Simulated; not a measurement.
# Electron bands of 1T-GeF₂ monolayer

1T-GeF₂ monolayer, a = 3.564 Å in the plane. These bands were computed with r²SCAN (a plane-wave cutoff of 500 eV and 24 × 24 × 1 k-points). Zero is the top of the valence band.

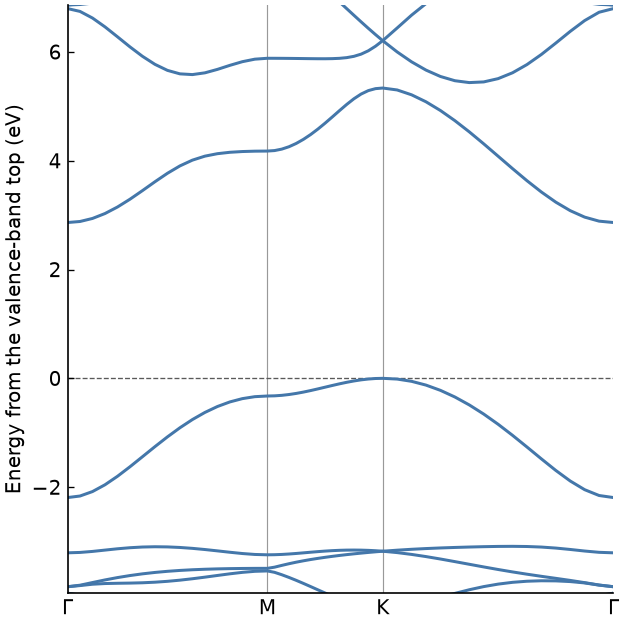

## Read from the plot

1. Where on the path does the valence band peak?
2. Where is the bottom of the conduction band?
3. Is the gap on this path direct, and how large is it?

## Answers

1. At K.
2. At Γ.
3. Indirect, 2.86 eV; the smallest vertical gap is 4.50 eV.

Spin–orbit coupling isn't included.

Measured cost: 25 s on 4 threads of Arm Neoverse V1, shared host (SCF, bands and DOS, r2SCAN-D4, GeF2, 3 atoms, k-mesh 24×24×1, cutoff 500 eV).
